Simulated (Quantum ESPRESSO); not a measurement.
# AlN(11-20): a series in the number of layers, part 6 of 13

Aim: how the results for AlN(11-20) change with the number of layers.

Quantum ESPRESSO 7.5; plane-wave DFT, PBE, GBRV ultrasoft pseudopotentials.

So far. Step 8 (Electrostatic potential, 3 layers): The slope in the vacuum is 0.100 eV/Å for an applied 0.10 V/Å, as it should be. Step 11 (Potential by pp.x, 3 layers): The slope in the vacuum is 0.100 eV/Å for an applied 0.10 V/Å, as it should be.

## (13) Relaxation with pw.x, 4 layers

System of this step: AlN(11-20), 4 layers. The cell holds 16 atoms: 8 Al and 8 N. Cell: a = 5.424 Å, b = 5.023 Å, c = 20.707 Å, α = 90.0°, β = 90.0°, γ = 90.0°. It derives from AlN. Vacuum lies along c.

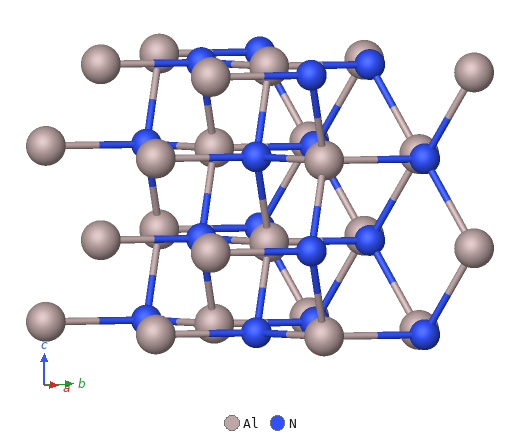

The cell of this step (aluminium light grey, nitrogen blue). 2×1×1 cells are drawn. Some periodic images of atoms are drawn too.

m1.relax.in reads:

```
&control
  prefix = 'm1.relax'
  outdir = './out'
  pseudo_dir = './pseudo'
  nstep = 90
  forc_conv_thr = 6e-05
  calculation = 'relax'
  etot_conv_thr = 1e-07
/
&system
  ibrav = 0
  nat = 16
  ntyp = 2
  ecutwfc = 40
  ecutrho = 200
  occupations = 'fixed'
/
&electrons
  conv_thr = 1e-10
  mixing_beta = 0.4
  electron_maxstep = 120
/
&ions
/
ATOMIC_SPECIES
  Al  26.9815  al_pbe_v1.uspp.F.UPF
  N   14.0070  n_pbe_v1.2.uspp.F.UPF
CELL_PARAMETERS angstrom
  5.42440360500000 0.00000000000000 0.00000000000000
  0.00000000000000 5.02318495200000 0.00000000000000
  0.00000000000000 0.00000000000000 20.70709641263099
ATOMIC_POSITIONS crystal
  Al  0.333333333300 0.000000000000 0.386566803576
  Al  0.666666666700 0.500000000000 0.386566803576
  N   0.333333333300 0.382000000000 0.386566803576
  N   0.666666666700 0.882000000000 0.386566803576
  Al  0.833333333300 0.000000000000 0.462188934525
  Al  0.166666666700 0.500000000000 0.462188934525
  N   0.833333333300 0.382000000000 0.462188934525
  N   0.166666666700 0.882000000000 0.462188934525
  Al  0.333333333300 0.000000000000 0.537811065475
  Al  0.666666666700 0.500000000000 0.537811065475
  N   0.333333333300 0.382000000000 0.537811065475
  N   0.666666666700 0.882000000000 0.537811065475
  Al  0.833333333300 0.000000000000 0.613433196424
  Al  0.166666666700 0.500000000000 0.613433196424
  N   0.833333333300 0.382000000000 0.613433196424
  N   0.166666666700 0.882000000000 0.613433196424
K_POINTS automatic
  4 4 1 0 0 0
```

Command:

```
$ OMP_NUM_THREADS=1 mpirun -n 4 pw.x -nk 1 -in m1.relax.in > m1.relax.out
```

Output:

```text
[banner, memory and clock lines left out]
Program PWSCF v.7.5 starts
[...]
Message from routine setup:
[...]
number of electrons       =        64.00
     number of Kohn-Sham states=           32
     kinetic-energy cutoff     =      40.0000  Ry
     charge density cutoff     =     200.0000  Ry
[...]
number of k points=     9
[...]
Dense  grid:   181885 G-vectors     FFT dimensions: (  48,  48, 180)
[...]
negative rho (up, down):  4.241E-04 0.000E+00
     Starting wfcs are   64 randomized atomic wfcs
[...]
negative rho (up, down):  4.498E-04 0.000E+00
[...]
estimated scf accuracy    <       6.44871480 Ry
[...]
negative rho (up, down):  6.570E-04 0.000E+00
[...]
estimated scf accuracy    <       0.29374718 Ry
[...]
negative rho (up, down):  8.158E-04 0.000E+00
[...]
estimated scf accuracy    <       0.10656698 Ry
[...]
negative rho (up, down):  9.387E-04 0.000E+00
[...]
estimated scf accuracy    <       0.04341764 Ry
[...]
negative rho (up, down):  1.043E-03 0.000E+00
[...]
estimated scf accuracy    <       0.01664009 Ry
[...]
negative rho (up, down):  1.059E-03 0.000E+00
[...]
estimated scf accuracy    <       0.00596597 Ry
[...]
negative rho (up, down):  1.063E-03 0.000E+00
[...]
estimated scf accuracy    <       0.00151779 Ry
[...]
negative rho (up, down):  1.076E-03 0.000E+00
[...]
estimated scf accuracy    <       0.00002535 Ry
[...]
negative rho (up, down):  1.088E-03 0.000E+00
[...]
estimated scf accuracy    <       0.00006734 Ry
[...]
negative rho (up, down):  1.095E-03 0.000E+00
[...]
estimated scf accuracy    <       0.00001093 Ry
[...]
negative rho (up, down):  1.096E-03 0.000E+00
[...]
estimated scf accuracy    <       0.00000283 Ry
[...]
negative rho (up, down):  1.098E-03 0.000E+00
[...]
estimated scf accuracy    <       0.00000024 Ry
[...]
negative rho (up, down):  1.099E-03 0.000E+00
[...]
estimated scf accuracy    <       0.00000032 Ry
[...]
negative rho (up, down):  1.099E-03 0.000E+00
[...]
estimated scf accuracy    <       0.00000002 Ry
[...]
negative rho (up, down):  1.100E-03 0.000E+00
[...]
estimated scf accuracy    <          3.5E-09 Ry
[...]
negative rho (up, down):  1.100E-03 0.000E+00
[...]
estimated scf accuracy    <          2.5E-10 Ry
[...]
negative rho (up, down):  1.100E-03 0.000E+00
[...]
estimated scf accuracy    <          1.9E-10 Ry
[...]
negative rho (up, down):  1.100E-03 0.000E+00
[...]
highest occupied level (ev):    -1.2634
!    total energy              =    -215.74291789 Ry
     estimated scf accuracy    <          4.3E-12 Ry
[...]
one-electron contribution =   -1703.33724622 Ry
     hartree contribution      =     872.64935685 Ry
     xc contribution           =     -77.90677067 Ry
     ewald contribution        =     692.85174215 Ry
     convergence has been achieved in  18 iterations
     negative rho (up, down):  1.100E-03 0.000E+00
[...]
Total force =     0.227203     Total SCF correction =     0.000004
[...]
negative rho (up, down):  1.311E-03 0.000E+00
[...]
negative rho (up, down):  1.201E-03 0.000E+00
[...]
estimated scf accuracy    <       0.00863980 Ry
[...]
negative rho (up, down):  1.163E-03 0.000E+00
[...]
estimated scf accuracy    <       0.00171689 Ry
[...]
negative rho (up, down):  1.125E-03 0.000E+00
[...]
estimated scf accuracy    <       0.00023875 Ry
[...]
negative rho (up, down):  1.118E-03 0.000E+00
[...]
estimated scf accuracy    <       0.00017822 Ry
[...]
negative rho (up, down):  1.111E-03 0.000E+00
[...]
estimated scf accuracy    <       0.00001227 Ry
[...]
negative rho (up, down):  1.111E-03 0.000E+00
[...]
estimated scf accuracy    <       0.00005791 Ry
[...]
negative rho (up, down):  1.110E-03 0.000E+00
[...]
estimated scf accuracy    <       0.00000627 Ry
[...]
negative rho (up, down):  1.111E-03 0.000E+00
[...]
estimated scf accuracy    <       0.00000044 Ry
[...]
negative rho (up, down):  1.111E-03 0.000E+00
[...]
estimated scf accuracy    <       0.00000006 Ry
[...]
negative rho (up, down):  1.112E-03 0.000E+00
[...]
estimated scf accuracy    <          3.0E-09 Ry
[...]
negative rho (up, down):  1.112E-03 0.000E+00
[...]
estimated scf accuracy    <          4.7E-10 Ry
[...]
negative rho (up, down):  1.112E-03 0.000E+00
[...]
highest occupied level (ev):    -1.3789
!    total energy              =    -215.78827357 Ry
     estimated scf accuracy    <          2.3E-11 Ry
[...]
one-electron contribution =   -1704.51566195 Ry
     hartree contribution      =     873.09751939 Ry
     xc contribution           =     -78.03890345 Ry
     ewald contribution        =     693.66877244 Ry
     convergence has been achieved in  12 iterations
     negative rho (up, down):  1.112E-03 0.000E+00
[...]
Total force =     0.172827     Total SCF correction =     0.000003
[...]
negative rho (up, down):  1.410E-03 0.000E+00
[...]
negative rho (up, down):  1.237E-03 0.000E+00
[...]
estimated scf accuracy    <       0.00778780 Ry
[...]
negative rho (up, down):  1.184E-03 0.000E+00
[...]
estimated scf accuracy    <       0.00145876 Ry
[...]
negative rho (up, down):  1.135E-03 0.000E+00
[...]
estimated scf accuracy    <       0.00022681 Ry
[...]
negative rho (up, down):  1.127E-03 0.000E+00
[...]
estimated scf accuracy    <       0.00014193 Ry
[...]
negative rho (up, down):  1.124E-03 0.000E+00
[...]
estimated scf accuracy    <       0.00000776 Ry
[...]
negative rho (up, down):  1.123E-03 0.000E+00
[...]
estimated scf accuracy    <       0.00003147 Ry
[...]
negative rho (up, down):  1.123E-03 0.000E+00
[...]
estimated scf accuracy    <       0.00000033 Ry
[...]
negative rho (up, down):  1.124E-03 0.000E+00
[...]
estimated scf accuracy    <       0.00000016 Ry
[...]
negative rho (up, down):  1.124E-03 0.000E+00
[...]
estimated scf accuracy    <       0.00000006 Ry
[...]
negative rho (up, down):  1.124E-03 0.000E+00
[...]
estimated scf accuracy    <       0.00000002 Ry
[...]
negative rho (up, down):  1.124E-03 0.000E+00
[...]
estimated scf accuracy    <          1.9E-09 Ry
[...]
negative rho (up, down):  1.124E-03 0.000E+00
[...]
estimated scf accuracy    <          1.3E-10 Ry
[...]
negative rho (up, down):  1.124E-03 0.000E+00
[...]
highest occupied level (ev):    -1.5085
[...]
estimated scf accuracy    <          1.0E-09 Ry
[...]
negative rho (up, down):  1.254E-03 0.000E+00
[...]
estimated scf accuracy    <          3.7E-10 Ry
[...]
negative rho (up, down):  1.254E-03 0.000E+00
[...]
estimated scf accuracy    <          2.6E-10 Ry
[...]
negative rho (up, down):  1.254E-03 0.000E+00
[...]
highest occupied level (ev):    -1.9374
!    total energy              =    -215.85602359 Ry
     estimated scf accuracy    <          7.1E-11 Ry
[...]
one-electron contribution =   -1724.85830063 Ry
     hartree contribution      =     882.54191616 Ry
     xc contribution           =     -78.50663375 Ry
     ewald contribution        =     704.96699463 Ry
     convergence has been achieved in  12 iterations
     negative rho (up, down):  1.254E-03 0.000E+00
[...]
Total force =     0.035643     Total SCF correction =     0.000015
[...]
negative rho (up, down):  1.404E-03 0.000E+00
[...]
negative rho (up, down):  1.319E-03 0.000E+00
[...]
estimated scf accuracy    <       0.00129626 Ry
[...]
negative rho (up, down):  1.282E-03 0.000E+00
[...]
estimated scf accuracy    <       0.00019723 Ry
[...]
negative rho (up, down):  1.273E-03 0.000E+00
[...]
estimated scf accuracy    <       0.00002837 Ry
[...]
negative rho (up, down):  1.270E-03 0.000E+00
[...]
estimated scf accuracy    <       0.00000465 Ry
[...]
negative rho (up, down):  1.269E-03 0.000E+00
[...]
estimated scf accuracy    <       0.00000083 Ry
[...]
negative rho (up, down):  1.270E-03 0.000E+00
[...]
estimated scf accuracy    <       0.00000020 Ry
[...]
negative rho (up, down):  1.270E-03 0.000E+00
[...]
estimated scf accuracy    <          8.1E-09 Ry
[...]
negative rho (up, down):  1.271E-03 0.000E+00
[...]
estimated scf accuracy    <       0.00000001 Ry
[...]
negative rho (up, down):  1.271E-03 0.000E+00
[...]
estimated scf accuracy    <       0.00000001 Ry
[...]
negative rho (up, down):  1.271E-03 0.000E+00
[...]
estimated scf accuracy    <          1.4E-09 Ry
[...]
negative rho (up, down):  1.271E-03 0.000E+00
[...]
estimated scf accuracy    <          8.3E-10 Ry
[...]
negative rho (up, down):  1.271E-03 0.000E+00
[...]
highest occupied level (ev):    -1.9778
!    total energy              =    -215.85815486 Ry
     estimated scf accuracy    <          1.9E-11 Ry
[...]
one-electron contribution =   -1731.33593475 Ry
     hartree contribution      =     885.65037286 Ry
     xc contribution           =     -78.53313919 Ry
     ewald contribution        =     708.36054622 Ry
     convergence has been achieved in  12 iterations
     negative rho (up, down):  1.271E-03 0.000E+00
[...]
Total force =     0.025992     Total SCF correction =     0.000007
[...]
negative rho (up, down):  1.301E-03 0.000E+00
[...]
negative rho (up, down):  1.283E-03 0.000E+00
[...]
estimated scf accuracy    <       0.00075625 Ry
[...]
negative rho (up, down):  1.275E-03 0.000E+00
[...]
estimated scf accuracy    <       0.00009637 Ry
[...]
negative rho (up, down):  1.271E-03 0.000E+00
[...]
estimated scf accuracy    <       0.00001704 Ry
[...]
negative rho (up, down):  1.270E-03 0.000E+00
[...]
estimated scf accuracy    <       0.00000370 Ry
[...]
negative rho (up, down):  1.270E-03 0.000E+00
[...]
estimated scf accuracy    <       0.00000411 Ry
[...]
negative rho (up, down):  1.270E-03 0.000E+00
[...]
estimated scf accuracy    <       0.00000056 Ry
[...]
negative rho (up, down):  1.270E-03 0.000E+00
[...]
estimated scf accuracy    <       0.00000090 Ry
[...]
negative rho (up, down):  1.270E-03 0.000E+00
[...]
estimated scf accuracy    <       0.00000033 Ry
[...]
negative rho (up, down):  1.270E-03 0.000E+00
[...]
estimated scf accuracy    <          1.3E-09 Ry
[...]
negative rho (up, down):  1.270E-03 0.000E+00
[...]
estimated scf accuracy    <       0.00000001 Ry
[...]
negative rho (up, down):  1.270E-03 0.000E+00
[...]
estimated scf accuracy    <          4.0E-09 Ry
[...]
negative rho (up, down):  1.270E-03 0.000E+00
[...]
estimated scf accuracy    <          1.6E-10 Ry
[...]
negative rho (up, down):  1.270E-03 0.000E+00
[...]
estimated scf accuracy    <          7.5E-10 Ry
[...]
negative rho (up, down):  1.270E-03 0.000E+00
[...]
highest occupied level (ev):    -1.9739
!    total energy              =    -215.85908439 Ry
     estimated scf accuracy    <          3.3E-13 Ry
[...]
one-electron contribution =   -1735.65937604 Ry
     hartree contribution      =     887.78004465 Ry
     xc contribution           =     -78.54362015 Ry
     ewald contribution        =     710.56386716 Ry
     convergence has been achieved in  14 iterations
     negative rho (up, down):  1.270E-03 0.000E+00
[...]
Total force =     0.017305     Total SCF correction =     0.000001
[...]
negative rho (up, down):  1.260E-03 0.000E+00
[...]
negative rho (up, down):  1.261E-03 0.000E+00
[...]
estimated scf accuracy    <       0.00006839 Ry
[...]
negative rho (up, down):  1.261E-03 0.000E+00
[...]
estimated scf accuracy    <       0.00000631 Ry
[...]
negative rho (up, down):  1.261E-03 0.000E+00
[...]
estimated scf accuracy    <       0.00000122 Ry
[...]
negative rho (up, down):  1.261E-03 0.000E+00
[...]
estimated scf accuracy    <       0.00000014 Ry
[...]
negative rho (up, down):  1.261E-03 0.000E+00
[...]
estimated scf accuracy    <       0.00000002 Ry
[...]
negative rho (up, down):  1.261E-03 0.000E+00
[...]
estimated scf accuracy    <          1.7E-09 Ry
[...]
negative rho (up, down):  1.261E-03 0.000E+00
[...]
estimated scf accuracy    <          3.0E-10 Ry
[...]
negative rho (up, down):  1.261E-03 0.000E+00
[...]
highest occupied level (ev):    -1.9405
!    total energy              =    -215.85959138 Ry
     estimated scf accuracy    <          1.8E-11 Ry
[...]
one-electron contribution =   -1739.31604226 Ry
     hartree contribution      =     889.65304178 Ry
     xc contribution           =     -78.55789523 Ry
     ewald contribution        =     712.36130433 Ry
     convergence has been achieved in   8 iterations
     negative rho (up, down):  1.261E-03 0.000E+00
[...]
Total force =     0.007492     Total SCF correction =     0.000007
[...]
negative rho (up, down):  1.259E-03 0.000E+00
[...]
negative rho (up, down):  1.259E-03 0.000E+00
[...]
estimated scf accuracy    <       0.00006026 Ry
[...]
negative rho (up, down):  1.260E-03 0.000E+00
[...]
estimated scf accuracy    <       0.00000692 Ry
[...]
negative rho (up, down):  1.260E-03 0.000E+00
[...]
estimated scf accuracy    <       0.00000062 Ry
[...]
negative rho (up, down):  1.260E-03 0.000E+00
[...]
estimated scf accuracy    <       0.00000010 Ry
[...]
negative rho (up, down):  1.260E-03 0.000E+00
[...]
estimated scf accuracy    <          8.4E-09 Ry
[...]
negative rho (up, down):  1.260E-03 0.000E+00
[...]
estimated scf accuracy    <          1.2E-09 Ry
[...]
negative rho (up, down):  1.260E-03 0.000E+00
[...]
estimated scf accuracy    <          5.6E-10 Ry
[...]
negative rho (up, down):  1.260E-03 0.000E+00
[...]
estimated scf accuracy    <          8.4E-11 Ry
[...]
negative rho (up, down):  1.260E-03 0.000E+00
[...]
highest occupied level (ev):    -1.9308
!    total energy              =    -215.85967528 Ry
     estimated scf accuracy    <          1.7E-12 Ry
[...]
one-electron contribution =   -1740.29930572 Ry
     hartree contribution      =     890.16590699 Ry
     xc contribution           =     -78.56688530 Ry
     ewald contribution        =     712.84060875 Ry
     convergence has been achieved in   9 iterations
     negative rho (up, down):  1.260E-03 0.000E+00
[...]
Total force =     0.005081     Total SCF correction =     0.000003
[...]
```

Run time: 10 min. Hardware: 4 MPI ranks of Arm Neoverse V1, shared host; peak memory 0.57 GiB; 41 min of CPU time.

The steps of the relaxation:

```tsv
step	energy less that of the first step (eV)	largest force (eV/Å)
1	0.0000	2.4841
2	-0.6171	1.9680
3	-1.0856	1.3726
4	-1.4323	0.6186
5	-1.5004	0.3445
6	-1.5389	0.2973
7	-1.5679	0.2186
8	-1.5805	0.1200
9	-1.5855	0.0857
10	-1.5874	0.0754
11	-1.5886	0.0516
12	-1.5890	0.0261
13	-1.5891	0.0146
14	-1.5891	0.0072
15	-1.5891	0.0039
16	-1.5891	0.0038
17	-1.5891	0.0030
18	-1.5891	0.0026
19	-1.5891	0.0018
```

The atoms that moved most (Å):

```tsv
atom	dx	dy	dz	length
Al14	-0.171	0.091	-0.207	0.284
Al13	0.171	0.091	-0.207	0.284
Al1	0.171	0.091	0.207	0.284
Al2	-0.171	0.091	0.207	0.284
Al9	0.019	-0.018	0.064	0.069
Al10	-0.019	-0.018	0.064	0.069
Al5	0.019	-0.018	-0.064	0.069
Al6	-0.019	-0.018	-0.064	0.069
```

The relaxation lowers the energy by 99 meV an atom.

Read from the output:

```
free energy                    : -2936.9211 eV
valence top, on the run's zero : -1.931 eV
```

## (14) Ground state, 4 layers

m1.f0.in reads:

```
&control
  prefix = 'm1.f0'
  outdir = './out'
  pseudo_dir = './pseudo'
  calculation = 'scf'
  tprnfor = .true.
  tefield = .true.
  dipfield = .true.
/
&system
  ibrav = 0
  nat = 16
  ntyp = 2
  ecutwfc = 40
  ecutrho = 200
  occupations = 'fixed'
  edir = 3
  emaxpos = 0.97
  eopreg = 0.04
  eamp = 0.0
  nbnd = 36
/
&electrons
  conv_thr = 1e-09
  mixing_beta = 0.4
  electron_maxstep = 120
  mixing_mode = 'plain'
/
ATOMIC_SPECIES
  Al  26.9815  al_pbe_v1.uspp.F.UPF
  N   14.0070  n_pbe_v1.2.uspp.F.UPF
CELL_PARAMETERS angstrom
  5.42440360500000 0.00000000000000 0.00000000000000
  0.00000000000000 5.02318495200000 0.00000000000000
  0.00000000000000 0.00000000000000 20.70709641263099
ATOMIC_POSITIONS crystal
  Al  0.364855579500 0.018172253100 0.396574035000
  Al  0.635144420500 0.518172253100 0.396574035000
  N   0.332726327100 0.372105869000 0.387035561000
  N   0.667273672900 0.872105869000 0.387035561000
  Al  0.836888541700 -0.003577653300 0.459104361000
  Al  0.163111458300 0.496422346700 0.459104361000
  N   0.832093188300 0.377299531200 0.462075059000
  N   0.167906811700 0.877299531200 0.462075059000
  Al  0.336888541700 -0.003577653300 0.540895639000
  Al  0.663111458300 0.496422346700 0.540895639000
  N   0.332093188300 0.377299531200 0.537924941000
  N   0.667906811700 0.877299531200 0.537924941000
  Al  0.864855579500 0.018172253100 0.603425965000
  Al  0.135144420500 0.518172253100 0.603425965000
  N   0.832726327100 0.372105869000 0.612964439000
  N   0.167273672900 0.872105869000 0.612964439000
K_POINTS automatic
  4 4 1 0 0 0
```

Command:

```
$ OMP_NUM_THREADS=1 mpirun -n 4 pw.x -nk 1 -in m1.f0.in > m1.f0.out
```

Output:

```text
[banner, memory and clock lines left out]
Program PWSCF v.7.5 starts
[...]
number of electrons       =        64.00
     number of Kohn-Sham states=           36
     kinetic-energy cutoff     =      40.0000  Ry
     charge density cutoff     =     200.0000  Ry
[...]
number of k points=    10
[...]
Dense  grid:   181885 G-vectors     FFT dimensions: (  48,  45, 180)
[...]
negative rho (up, down):  4.384E-04 0.000E+00
[...]
Starting wfcs are   64 randomized atomic wfcs
[...]
negative rho (up, down):  4.964E-04 0.000E+00
[...]
estimated scf accuracy    <       6.10781278 Ry
[...]
negative rho (up, down):  7.245E-04 0.000E+00
[...]
estimated scf accuracy    <       0.24144133 Ry
[...]
negative rho (up, down):  9.513E-04 0.000E+00
[...]
estimated scf accuracy    <       0.07385893 Ry
[...]
negative rho (up, down):  1.126E-03 0.000E+00
[...]
estimated scf accuracy    <       0.01245797 Ry
[...]
negative rho (up, down):  1.173E-03 0.000E+00
[...]
estimated scf accuracy    <       0.00257509 Ry
[...]
negative rho (up, down):  1.207E-03 0.000E+00
[...]
estimated scf accuracy    <       0.00015544 Ry
[...]
negative rho (up, down):  1.229E-03 0.000E+00
[...]
estimated scf accuracy    <       0.00020552 Ry
[...]
negative rho (up, down):  1.242E-03 0.000E+00
[...]
estimated scf accuracy    <       0.00009658 Ry
[...]
negative rho (up, down):  1.249E-03 0.000E+00
[...]
estimated scf accuracy    <       0.00001001 Ry
[...]
negative rho (up, down):  1.253E-03 0.000E+00
[...]
estimated scf accuracy    <       0.00000600 Ry
[...]
negative rho (up, down):  1.256E-03 0.000E+00
[...]
estimated scf accuracy    <       0.00000009 Ry
[...]
negative rho (up, down):  1.258E-03 0.000E+00
[...]
estimated scf accuracy    <       0.00000013 Ry
[...]
negative rho (up, down):  1.259E-03 0.000E+00
[...]
estimated scf accuracy    <       0.00000001 Ry
[...]
negative rho (up, down):  1.260E-03 0.000E+00
[...]
estimated scf accuracy    <       0.00000001 Ry
[...]
negative rho (up, down):  1.260E-03 0.000E+00
[...]
Total length         37.5655 bohr
[...]
estimated scf accuracy    <          1.1E-09 Ry
[...]
negative rho (up, down):  1.260E-03 0.000E+00
[...]
Computed dipole along edir(3) :
        Dipole               -0.0000 Ry au,         -0.0000 Debye
        Dipole field         -0.0000 Ry au,
        Potential amp.        0.0000 Ry
        Total length         37.5655 bohr
[...]
highest occupied, lowest unoccupied level (ev):    -1.9315    0.8213
!    total energy              =    -215.85971174 Ry
     estimated scf accuracy    <          7.5E-11 Ry
[...]
one-electron contribution =   -1740.57146942 Ry
     hartree contribution      =     890.30533609 Ry
     xc contribution           =     -78.57033936 Ry
     ewald contribution        =     712.97676095 Ry
     electric field correction =       0.00000000 Ry
     convergence has been achieved in  16 iterations
     negative rho (up, down):  1.260E-03 0.000E+00
[...]
Total force =     0.000265     Total SCF correction =     0.000016
[...]
```

It took 60 s on 4 MPI ranks; peak memory 0.57 GiB; 4 min of CPU time.

This step gave:

- free energy: -2936.9210 eV
- dipole along the normal: 0 e·Å
- conduction bottom, on the run's zero: 0.8213 eV
- gap by band count: 2.753 eV

(Continued in part 7 of 13.)

[Logs are printed without paths, hosts, clocks, repeated set-up lines and the standing remarks that a program may print on its own settings, such as how far it seeks lower states.]

[Hosts, paths, dates, database ids (printed as entryN), source tags and the programs' standing remarks are cut or masked in the printed files.]

[Maps of the electrostatic potential energy from the unnamed code leave out the sawtooth potential of an applied field or a dipole correction, so their vacuum need not be flat; planar profiles and work functions include it.]
